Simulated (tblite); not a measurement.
Run report: C$_{2}$H$_{7}$F$_{3}$NSi$_{2}$, geometry relaxation (part 2 of 2)

The same run, continued: C$_{2}$H$_{7}$F$_{3}$NSi$_{2}$, multiplicity 2; GFN2-xTB geometry optimisation, gas phase (tblite 0.8.0). It belongs to a series of runs on one base structure; here: H removed from Si.

Geometry of the input (Å):
```
C  -1.1058  1.7902  -0.1926
Si -0.5119  0.0767  -0.1786
N  1.0829  -0.2736  -0.7041
Si 2.3764  -0.3052  0.4595
C  -1.7324  -1.2576  0.0350
F  -2.5837  -0.9101  1.0750
F  -2.4793  -1.4951  -1.1090
F  -1.0918  -2.4332  0.3537
H  -2.2071  1.8855  -0.0616
H  -0.5834  2.3403  0.6310
H  -0.8505  2.3531  -1.1246
H  1.2511  -0.7018  -1.6186
H  3.0366  -1.6284  0.3871
H  3.4338  0.6770  0.1671
H  1.9608  -0.1099  1.8589
```

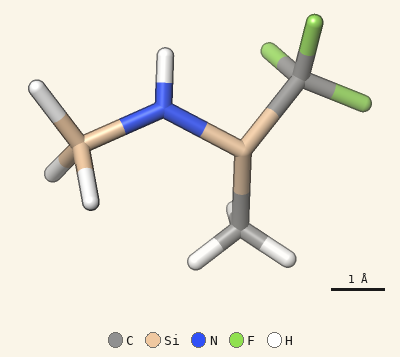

*The geometry at step 116 of the log (stick view, seen at a tilt).*

## Trajectory as extended XYZ, continued
```
15
Properties=species:S:1:pos:R:3:forces:R:3 step=66 energy=-773.22849
C    -1.2040    1.8087   -0.1002    0.0280  -0.0040  -0.0130
Si   -0.4453    0.1895    0.5664   -0.0300   0.0270   0.0270
N     1.0069   -0.4463   -0.1080   -0.0230   0.0240   0.0480
Si    2.6656   -0.3499    0.4304    0.0050   0.0160  -0.0190
C    -1.7444   -1.1356   -0.0686   -0.0050  -0.0340   0.0090
F    -2.9844   -0.9610    0.4241   -0.0780   0.0070   0.0250
F    -1.8780   -1.0863   -1.4190    0.0020  -0.0280  -0.0440
F    -1.3972   -2.4060    0.2162   -0.0170  -0.0470  -0.0100
H    -2.2513    1.8666    0.1935    0.0740   0.0330  -0.0040
H    -0.7009    2.7028    0.2512    0.0250  -0.0170   0.0550
H    -1.1635    1.8164   -1.1889   -0.0030  -0.0220  -0.0230
H     0.8694   -1.0286   -0.9233    0.0290  -0.0190  -0.0350
H     3.2832   -1.6475    0.1510   -0.0080   0.0520  -0.0090
H     3.3380    0.7276   -0.3013    0.0160  -0.0020  -0.0220
H     2.6016   -0.0423    1.8546   -0.0150   0.0150   0.0150
15
Properties=species:S:1:pos:R:3:forces:R:3 step=72 energy=-773.24778
C    -1.1356    1.7721   -0.0376   -0.0030  -0.0600   0.0640
Si   -0.4713    0.1145    0.6287    0.0240  -0.0300  -0.0630
N     0.9713   -0.5636   -0.0244   -0.0630  -0.0480  -0.1910
Si    2.6322   -0.2714    0.3964    0.1130   0.0190   0.0960
C    -1.7804   -1.1321   -0.1206    0.0470  -0.0480   0.0240
F    -3.0573   -0.8775    0.2195   -0.0220  -0.0290   0.0170
F    -1.7445   -1.0970   -1.4763   -0.0510  -0.0080  -0.0990
F    -1.5352   -2.4141    0.2096   -0.0920  -0.0960   0.0270
H    -2.1333    1.9385    0.3619    0.0070   0.0710  -0.0310
H    -0.5194    2.6250    0.2192    0.0520   0.0150   0.0160
H    -1.2146    1.7154   -1.1222    0.0160   0.0460  -0.0230
H     0.8661   -1.1953   -0.8126   -0.1120   0.1010   0.1480
H     3.3386   -1.5234    0.1482    0.0500  -0.0330  -0.0070
H     3.2017    0.8065   -0.4118   -0.0030   0.0580  -0.0590
H     2.5774    0.1103    1.8000    0.0370   0.0430   0.0790
15
Properties=species:S:1:pos:R:3:forces:R:3 step=77 energy=-773.27665
C    -1.0364    1.7394    0.0224    0.0770  -0.1710  -0.1160
Si   -0.5061    0.0041    0.6129   -0.0240   0.0930   0.0400
N     0.9653   -0.6163   -0.0293   -0.1270   0.0360  -0.0480
Si    2.5943   -0.1684    0.3854    0.0190   0.0250   0.0320
C    -1.8370   -1.1997   -0.1619   -0.0060  -0.0110  -0.0780
F    -3.1036   -0.8458    0.1164   -0.0890   0.0600   0.0370
F    -1.7511   -1.2121   -1.5177   -0.0030  -0.0590  -0.0190
F    -1.7126   -2.4812    0.2276    0.0280  -0.0780  -0.0260
H    -1.9667    2.0615    0.4703   -0.1330  -0.0170   0.0980
H    -0.2815    2.4762    0.2568    0.1220   0.1070   0.0060
H    -1.1802    1.7247   -1.0590    0.0420   0.0270   0.0230
H     0.8976   -1.2823   -0.7861   -0.0910  -0.0200   0.0120
H     3.3592   -1.3917    0.1557    0.1040   0.0360   0.0810
H     3.0871    0.9071   -0.4837   -0.0220   0.0020   0.0220
H     2.4673    0.2925    1.7682    0.1020  -0.0300  -0.0670
15
Properties=species:S:1:pos:R:3:forces:R:3 step=83 energy=-773.29602
C    -0.9704    1.7180    0.0643   -0.0720   0.0000  -0.0250
Si   -0.5370   -0.0458    0.6345    0.0100  -0.0100   0.0070
N     0.9386   -0.6421   -0.0232   -0.0200  -0.0620  -0.0260
Si    2.5585   -0.1190    0.3610   -0.0230   0.0160  -0.0200
C    -1.8716   -1.2249   -0.2002    0.0420  -0.0290   0.0290
F    -3.1334   -0.8088    0.0168   -0.0160   0.0040  -0.0210
F    -1.7157   -1.2693   -1.5459   -0.0380   0.0180  -0.0620
F    -1.8222   -2.5104    0.2066    0.0210   0.0600   0.0250
H    -1.8589    2.0992    0.5625    0.0700   0.0050   0.0040
H    -0.1472    2.4029    0.2451   -0.0380  -0.0290   0.0430
H    -1.1735    1.7132   -1.0066    0.0220   0.0100  -0.0110
H     0.8561   -1.3658   -0.7259    0.0670   0.0400   0.0760
H     3.4309   -1.2797    0.2036   -0.0080  -0.0060   0.0130
H     2.9789    0.9564   -0.5438   -0.0280  -0.0040  -0.0140
H     2.4627    0.3842    1.7293    0.0140  -0.0150  -0.0170
15
Properties=species:S:1:pos:R:3:forces:R:3 step=89 energy=-773.30148
C    -0.9444    1.7007    0.0886    0.0310   0.0440  -0.0030
Si   -0.5510   -0.0797    0.6334   -0.0030   0.0210  -0.0180
N     0.9338   -0.6722   -0.0066    0.0150   0.0190   0.0250
Si    2.5382   -0.0818    0.3417    0.0370  -0.0310   0.0180
C    -1.8867   -1.2296   -0.2346   -0.0570   0.0200  -0.0150
F    -3.1445   -0.7771   -0.0552    0.0350   0.0040  -0.0020
F    -1.7108   -1.3053   -1.5779    0.0080  -0.0040   0.0280
F    -1.8808   -2.5029    0.2062    0.0240  -0.0070  -0.0180
H    -1.7872    2.1209    0.6297    0.0000  -0.0170  -0.0140
H    -0.0851    2.3474    0.2459   -0.0290  -0.0390   0.0220
H    -1.1852    1.7178   -0.9741   -0.0030   0.0050   0.0070
H     0.8817   -1.4426   -0.6569    0.0050  -0.0180   0.0170
H     3.4342   -1.2299    0.2145   -0.0060   0.0360  -0.0310
H     2.9078    0.9984   -0.5784   -0.0240  -0.0350  -0.0420
H     2.4754    0.4439    1.7017   -0.0330   0.0020   0.0260
15
Properties=species:S:1:pos:R:3:forces:R:3 step=94 energy=-773.30444
C    -0.9287    1.6958    0.1021   -0.0080  -0.0530   0.0160
Si   -0.5586   -0.0922    0.6317   -0.0240  -0.0240   0.0250
N     0.9354   -0.6935    0.0201   -0.0100   0.0210   0.0120
Si    2.5335   -0.0643    0.3357   -0.0430  -0.0060  -0.0110
C    -1.9003   -1.2249   -0.2562    0.0790   0.0050   0.0100
F    -3.1551   -0.7601   -0.1050    0.0170   0.0030   0.0040
F    -1.6958   -1.3170   -1.5940   -0.0130   0.0030   0.0110
F    -1.9085   -2.4946    0.1980   -0.0140  -0.0060  -0.0230
H    -1.7494    2.1291    0.6639   -0.0390   0.0010   0.0000
H    -0.0525    2.3158    0.2546    0.0220   0.0350  -0.0320
H    -1.1954    1.7170   -0.9538    0.0340   0.0570  -0.0020
H     0.8901   -1.4919   -0.5954    0.0140  -0.0200   0.0100
H     3.4548   -1.1889    0.2080    0.0110  -0.0060  -0.0220
H     2.8553    0.9999   -0.6214   -0.0130  -0.0240  -0.0040
H     2.4708    0.4779    1.6897   -0.0120   0.0150   0.0070
15
Properties=species:S:1:pos:R:3:forces:R:3 step=100 energy=-773.30738
C    -0.9139    1.6892    0.1195   -0.0270   0.0000   0.0030
Si   -0.5670   -0.1065    0.6410    0.0060   0.0100  -0.0020
N     0.9308   -0.7170    0.0505    0.0010  -0.0100  -0.0020
Si    2.5195   -0.0524    0.3278   -0.0030   0.0280   0.0000
C    -1.8967   -1.2223   -0.2781    0.0020  -0.0110  -0.0110
F    -3.1459   -0.7347   -0.1498   -0.0040  -0.0070   0.0290
F    -1.6790   -1.3229   -1.6127    0.0320   0.0010   0.0230
F    -1.9346   -2.4902    0.1810   -0.0130   0.0040  -0.0320
H    -1.7237    2.1279    0.6962    0.0240   0.0080  -0.0230
H    -0.0266    2.2997    0.2540   -0.0130   0.0000   0.0260
H    -1.1957    1.7278   -0.9321    0.0150   0.0030  -0.0020
H     0.9000   -1.5460   -0.5235   -0.0180  -0.0230   0.0080
H     3.4700   -1.1522    0.1941   -0.0080  -0.0120  -0.0020
H     2.7909    0.9935   -0.6635    0.0030   0.0040   0.0070
H     2.4674    0.5143    1.6738    0.0030   0.0070  -0.0220
15
Properties=species:S:1:pos:R:3:forces:R:3 step=105 energy=-773.31004
C    -0.8982    1.6759    0.1350    0.0460   0.0190   0.0110
Si   -0.5835   -0.1208    0.6731    0.0120  -0.0040  -0.0040
N     0.9190   -0.7460    0.1095    0.0060  -0.0150  -0.0180
Si    2.4996   -0.0359    0.3105   -0.0250   0.0170  -0.0230
C    -1.8921   -1.2211   -0.2944   -0.0300   0.0240   0.0270
F    -3.1387   -0.7179   -0.1982   -0.0090   0.0000  -0.0110
F    -1.6233   -1.2965   -1.6205   -0.0080  -0.0140   0.0020
F    -1.9693   -2.4961    0.1370    0.0320  -0.0040  -0.0200
H    -1.6941    2.1415    0.7059   -0.0650  -0.0010   0.0020
H    -0.0008    2.2713    0.2724    0.0170  -0.0150  -0.0020
H    -1.1731    1.7132   -0.9182    0.0100  -0.0010   0.0030
H     0.8889   -1.6047   -0.4201    0.0010  -0.0040   0.0250
H     3.4695   -1.1152    0.1615    0.0000  -0.0280   0.0110
H     2.7063    0.9904   -0.7146    0.0110   0.0220  -0.0110
H     2.4854    0.5697    1.6393    0.0020   0.0040   0.0080
15
Properties=species:S:1:pos:R:3:forces:R:3 step=111 energy=-773.31172
C    -0.8948    1.6776    0.1416   -0.0040  -0.0490   0.0010
Si   -0.5879   -0.1214    0.6766   -0.0220  -0.0280   0.0010
N     0.9175   -0.7532    0.1267   -0.0150  -0.0030  -0.0180
Si    2.4950   -0.0290    0.2969   -0.0080   0.0090  -0.0040
C    -1.8939   -1.2194   -0.3007    0.0440   0.0380  -0.0260
F    -3.1394   -0.7157   -0.2142   -0.0450  -0.0080   0.0170
F    -1.6139   -1.2854   -1.6260   -0.0050  -0.0130   0.0030
F    -1.9710   -2.4982    0.1185    0.0130   0.0040   0.0030
H    -1.7016    2.1387    0.7033    0.0110   0.0090   0.0020
H     0.0069    2.2608    0.2900    0.0130   0.0560   0.0280
H    -1.1578    1.7228   -0.9140    0.0140  -0.0170  -0.0170
H     0.8929   -1.6400   -0.3540   -0.0050  -0.0020   0.0120
H     3.4622   -1.1118    0.1487   -0.0010  -0.0020   0.0030
H     2.6814    0.9938   -0.7363    0.0070   0.0010  -0.0080
H     2.5001    0.5884    1.6210    0.0030   0.0050   0.0050
15
Properties=species:S:1:pos:R:3:forces:R:3 step=116 energy=-773.31496
C    -0.8907    1.6810    0.1444    0.0080   0.0570   0.0360
Si   -0.6091   -0.1140    0.6946    0.0220   0.0390   0.0110
N     0.9014   -0.7528    0.1684    0.0130   0.1280   0.0410
Si    2.4840   -0.0244    0.2621    0.0200   0.0030   0.0200
C    -1.8854   -1.2065   -0.3182   -0.0630  -0.0450   0.0200
F    -3.1474   -0.7437   -0.2091    0.0210  -0.0270  -0.0250
F    -1.6085   -1.2348   -1.6425   -0.0240   0.0360  -0.0330
F    -1.9236   -2.4998    0.0668    0.0090   0.0130   0.0220
H    -1.7509    2.1188    0.6430   -0.0120   0.0070  -0.0240
H    -0.0224    2.2904    0.3807   -0.0270  -0.0320  -0.0280
H    -1.0661    1.7311   -0.9302    0.0410  -0.0090   0.0320
H     0.8828   -1.7004   -0.1642    0.0100  -0.1710  -0.0840
H     3.4292   -1.1256    0.1023    0.0100   0.0090   0.0030
H     2.6513    0.9764   -0.7970   -0.0390  -0.0280   0.0200
H     2.5509    0.6122    1.5771    0.0110   0.0200  -0.0110
15
Properties=species:S:1:pos:R:3:forces:R:3 step=122 energy=-773.31932
C    -0.8510    1.6776    0.1685   -0.0400   0.0180  -0.0320
Si   -0.6306   -0.1237    0.7191    0.0070  -0.0150  -0.0020
N     0.8815   -0.7712    0.2046   -0.0030  -0.0650   0.0380
Si    2.4489   -0.0065    0.2343    0.0000  -0.0400   0.0060
C    -1.8907   -1.2062   -0.3328   -0.0060   0.0010   0.0080
F    -3.1626   -0.7759   -0.2270   -0.0210  -0.0120   0.0220
F    -1.6065   -1.1942   -1.6565    0.0000  -0.0020   0.0050
F    -1.8988   -2.5075    0.0275   -0.0030   0.0130  -0.0180
H    -1.7461    2.1292    0.5895    0.0340  -0.0250  -0.0310
H     0.0045    2.2733    0.4715   -0.0210  -0.0090  -0.0190
H    -0.9320    1.7154   -0.9185    0.0240   0.0530   0.0470
H     0.8834   -1.7522   -0.0308   -0.0040   0.0130  -0.0250
H     3.4187   -1.0860    0.0751    0.0060   0.0070   0.0190
H     2.5326    0.9524   -0.8653    0.0020   0.0430  -0.0380
H     2.5444    0.6837    1.5190    0.0240   0.0210   0.0210
15
Properties=species:S:1:pos:R:3:forces:R:3 step=127 energy=-773.32228
C    -0.8439    1.6920    0.1641    0.0210   0.0220  -0.0530
Si   -0.6391   -0.1113    0.7188   -0.0110  -0.0130  -0.0070
N     0.8693   -0.7819    0.2180    0.0140   0.0380   0.0700
Si    2.4366   -0.0141    0.2131    0.0010   0.0410   0.0230
C    -1.8936   -1.2084   -0.3259    0.0000  -0.0030  -0.0180
F    -3.1805   -0.8371   -0.1807    0.0170  -0.0030   0.0040
F    -1.6349   -1.1475   -1.6536   -0.0370   0.0120  -0.0010
F    -1.8401   -2.5195   -0.0067    0.0040   0.0220   0.0110
H    -1.7875    2.1202    0.4956    0.0570  -0.0450  -0.0320
H    -0.0363    2.3021    0.5593   -0.0430  -0.0240  -0.0050
H    -0.8057    1.7496   -0.9251   -0.0170   0.0120   0.0640
H     0.8755   -1.7764    0.0547   -0.0130  -0.0280  -0.0450
H     3.4068   -1.0929    0.0660    0.0160  -0.0180   0.0090
H     2.5109    0.9299   -0.9042   -0.0210  -0.0070   0.0060
H     2.5581    0.7032    1.4848    0.0110  -0.0070  -0.0260
15
Properties=species:S:1:pos:R:3:forces:R:3 step=133 energy=-773.32595
C    -0.8366    1.7023    0.1493   -0.0110  -0.0020  -0.0030
Si   -0.6478   -0.0971    0.7212   -0.0030   0.0070  -0.0050
N     0.8643   -0.7830    0.2558    0.0140   0.0240   0.0530
Si    2.4350   -0.0235    0.2096    0.0000   0.0120  -0.0140
C    -1.8942   -1.2044   -0.3223    0.0220  -0.0030  -0.0110
F    -3.1900   -0.8927   -0.1294    0.0060   0.0010   0.0100
F    -1.6811   -1.1004   -1.6553   -0.0250   0.0040   0.0060
F    -1.7737   -2.5191   -0.0356   -0.0110   0.0180  -0.0070
H    -1.8203    2.0979    0.3878    0.0080  -0.0150  -0.0110
H    -0.0958    2.3340    0.6293    0.0000  -0.0130  -0.0170
H    -0.6958    1.7722   -0.9290    0.0050  -0.0060   0.0200
H     0.8637   -1.7803    0.1093   -0.0080  -0.0300  -0.0280
H     3.3928   -1.1142    0.0524    0.0010   0.0100   0.0160
H     2.4740    0.8988   -0.9268    0.0040   0.0070   0.0010
H     2.6010    0.7174    1.4616   -0.0040  -0.0140  -0.0110
15
Properties=species:S:1:pos:R:3:forces:R:3 step=138 energy=-773.32711
C    -0.8375    1.7040    0.1408    0.0160  -0.0140   0.0120
Si   -0.6489   -0.0912    0.7240    0.0080  -0.0060   0.0190
N     0.8665   -0.7863    0.2857   -0.0050   0.0120  -0.0030
Si    2.4359   -0.0283    0.2101    0.0080   0.0090  -0.0040
C    -1.8923   -1.2015   -0.3188   -0.0020   0.0130   0.0170
F    -3.1890   -0.9077   -0.1038   -0.0080   0.0140   0.0070
F    -1.7007   -1.0806   -1.6526   -0.0090   0.0080  -0.0250
F    -1.7543   -2.5169   -0.0481    0.0060  -0.0170  -0.0020
H    -1.8327    2.0858    0.3461   -0.0220   0.0120   0.0020
H    -0.1195    2.3461    0.6402    0.0020  -0.0040   0.0060
H    -0.6621    1.7744   -0.9309    0.0030  -0.0150  -0.0310
H     0.8554   -1.7781    0.1046    0.0010  -0.0210  -0.0060
H     3.3920   -1.1197    0.0552    0.0050  -0.0030  -0.0010
H     2.4644    0.8907   -0.9291    0.0090   0.0030  -0.0110
H     2.6184    0.7172    1.4546   -0.0110   0.0100   0.0200
15
Properties=species:S:1:pos:R:3:forces:R:3 step=144 energy=-773.32823
C    -0.8377    1.6998    0.1356   -0.0160   0.0030  -0.0040
Si   -0.6402   -0.0953    0.7159    0.0110  -0.0170  -0.0010
N     0.8711   -0.7788    0.2480    0.0140   0.0000  -0.0130
Si    2.4436   -0.0217    0.2233   -0.0150  -0.0290   0.0100
C    -1.8963   -1.2073   -0.3075   -0.0270   0.0090  -0.0070
F    -3.1869   -0.8959   -0.0766    0.0100  -0.0190   0.0000
F    -1.7247   -1.1019   -1.6468   -0.0010   0.0070   0.0250
F    -1.7657   -2.5217   -0.0258   -0.0130   0.0180  -0.0120
H    -1.8252    2.0931    0.3605    0.0080  -0.0160   0.0070
H    -0.1028    2.3339    0.6199    0.0040   0.0170  -0.0100
H    -0.6862    1.7653   -0.9410    0.0100  -0.0040  -0.0010
H     0.8552   -1.7578    0.0054    0.0070  -0.0010   0.0020
H     3.4037   -1.1131    0.0864    0.0000   0.0100  -0.0010
H     2.5134    0.9077   -0.9067    0.0050   0.0010   0.0060
H     2.5744    0.7017    1.4873    0.0010   0.0190  -0.0010
15
Properties=species:S:1:pos:R:3:forces:R:3 step=149 energy=-773.32889
C    -0.8434    1.7030    0.1259    0.0070  -0.0060  -0.0010
Si   -0.6293   -0.0907    0.7111   -0.0050   0.0050  -0.0060
N     0.8747   -0.7760    0.2223   -0.0020  -0.0100  -0.0070
Si    2.4517   -0.0305    0.2355    0.0060   0.0070   0.0050
C    -1.8999   -1.2056   -0.2920    0.0070  -0.0030  -0.0010
F    -3.1894   -0.9090   -0.0430   -0.0040   0.0080   0.0090
F    -1.7461   -1.0936   -1.6326   -0.0060   0.0110  -0.0020
F    -1.7542   -2.5200   -0.0185   -0.0040  -0.0010  -0.0050
H    -1.8376    2.0833    0.3441    0.0070  -0.0170  -0.0020
H    -0.1207    2.3521    0.6098   -0.0010  -0.0080  -0.0020
H    -0.6843    1.7657   -0.9500   -0.0060  -0.0030   0.0030
H     0.8516   -1.7439   -0.0620    0.0000   0.0120   0.0110
H     3.4123   -1.1223    0.1088   -0.0010   0.0000   0.0020
H     2.5512    0.9070   -0.8861    0.0050   0.0000   0.0030
H     2.5590    0.6882    1.5049   -0.0040   0.0040  -0.0070
15
Properties=species:S:1:pos:R:3:forces:R:3 step=155 energy=-773.32942
C    -0.8320    1.6936    0.1264   -0.0080   0.0040  -0.0040
Si   -0.6285   -0.0995    0.7103    0.0130  -0.0080   0.0130
N     0.8763   -0.7837    0.2243    0.0090  -0.0160  -0.0110
Si    2.4466   -0.0229    0.2338    0.0030   0.0060  -0.0080
C    -1.9055   -1.2032   -0.2940    0.0000  -0.0050   0.0040
F    -3.1926   -0.9053   -0.0323   -0.0010   0.0080  -0.0020
F    -1.7603   -1.0788   -1.6343   -0.0130   0.0010   0.0020
F    -1.7618   -2.5198   -0.0315   -0.0020  -0.0070  -0.0160
H    -1.8283    2.0692    0.3409    0.0000   0.0190  -0.0030
H    -0.1117    2.3407    0.6162   -0.0090  -0.0020  -0.0010
H    -0.6682    1.7600   -0.9485   -0.0030  -0.0090   0.0040
H     0.8573   -1.7549   -0.0502    0.0130   0.0270   0.0120
H     3.4147   -1.1085    0.1147    0.0040  -0.0010   0.0080
H     2.5455    0.9095   -0.8927   -0.0050  -0.0110   0.0030
H     2.5440    0.7115    1.4950   -0.0030  -0.0080  -0.0010
15
Properties=species:S:1:pos:R:3:forces:R:3 step=160 energy=-773.32991
C    -0.8310    1.6858    0.1228   -0.0030   0.0120   0.0030
Si   -0.6202   -0.1044    0.7158   -0.0180   0.0000  -0.0170
N     0.8828   -0.7875    0.2238   -0.0140   0.0150  -0.0010
Si    2.4496   -0.0211    0.2337    0.0000  -0.0110   0.0100
C    -1.9072   -1.1986   -0.2889   -0.0130   0.0020  -0.0140
F    -3.1919   -0.9021   -0.0106    0.0210  -0.0080   0.0120
F    -1.7782   -1.0533   -1.6290    0.0030   0.0040   0.0040
F    -1.7618   -2.5194   -0.0503   -0.0080   0.0030  -0.0010
H    -1.8307    2.0580    0.3272   -0.0060   0.0060   0.0020
H    -0.1197    2.3408    0.6153    0.0010  -0.0010  -0.0040
H    -0.6597    1.7486   -0.9513    0.0000  -0.0130   0.0100
H     0.8644   -1.7564   -0.0540    0.0120  -0.0200  -0.0030
H     3.4227   -1.1030    0.1278    0.0110  -0.0030   0.0060
H     2.5487    0.9034   -0.8974    0.0020   0.0070  -0.0140
H     2.5277    0.7172    1.4931    0.0130   0.0070   0.0060
15
Properties=species:S:1:pos:R:3:forces:R:3 step=166 energy=-773.33044
C    -0.8330    1.6829    0.1189    0.0020  -0.0030   0.0020
Si   -0.6201   -0.1067    0.7129   -0.0020   0.0050   0.0000
N     0.8862   -0.7880    0.2261   -0.0010  -0.0010   0.0020
Si    2.4540   -0.0217    0.2335    0.0000   0.0030   0.0030
C    -1.9127   -1.1945   -0.2906    0.0050  -0.0030   0.0030
F    -3.1926   -0.9111    0.0202   -0.0030  -0.0010  -0.0020
F    -1.8105   -1.0229   -1.6295   -0.0040   0.0000   0.0000
F    -1.7563   -2.5185   -0.0785    0.0030  -0.0010  -0.0050
H    -1.8410    2.0460    0.2982    0.0020   0.0010   0.0020
H    -0.1396    2.3449    0.6266    0.0030   0.0020   0.0010
H    -0.6355    1.7439   -0.9505   -0.0050   0.0010  -0.0030
H     0.8748   -1.7641   -0.0275    0.0000   0.0000  -0.0010
H     3.4304   -1.1025    0.1395   -0.0020  -0.0020   0.0030
H     2.5515    0.8920   -0.9074    0.0000  -0.0020  -0.0020
H     2.5400    0.7284    1.4861    0.0010   0.0010  -0.0020
```

## Key numbers

- outcome: converged
- total energy: −773.3304 eV
- hardware: 1 CPU thread, shared host
- wall time: 2 s
- peak memory: 0.18 GiB

Hardware: one thread of Arm Neoverse N1. The machine was shared with other jobs.
